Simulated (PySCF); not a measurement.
```xyz
13
charge 0, multiplicity 1
Si   -0.4227    1.9032   -0.0048
As    0.1678   -0.1103   -1.0296
Si    2.1941   -0.7357   -0.0013
Si   -1.5699   -1.4404   -0.1168
H     0.3679    2.8490   -0.6950
H    -0.0637    1.8313    1.4984
H    -1.9667    1.8106   -0.3667
H     3.5445   -0.3566   -0.5774
H     2.7226   -2.1704    0.1519
H     2.3706   -0.2433    1.2919
H    -1.7756   -1.6175    1.3484
H    -1.6418   -2.8751   -0.7148
H    -2.4981   -0.3914   -0.3859
```

Geometry: a frame of a GFN2-xTB molecular-dynamics simulation, not a minimum.

Describe the molecule in this file.

It has 13 atoms: 1 arsenic, 9 hydrogen and 3 silicon (AsH9Si3). SMILES: `[SiH3][As]([SiH3])[SiH3]`. It has no ring. Among its groups: Si–H bond. Coordination, clear cases only: 1 As trigonal pyramidal.

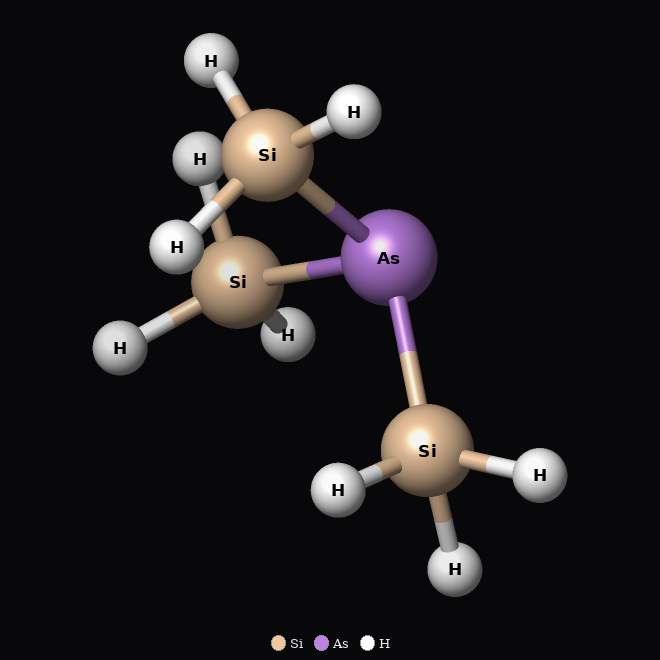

Run time: the PBE0/pcSseg-1 NMR shielding run behind this (13 atoms in its input) needed 48 s of wall time on one thread (processor not recorded).
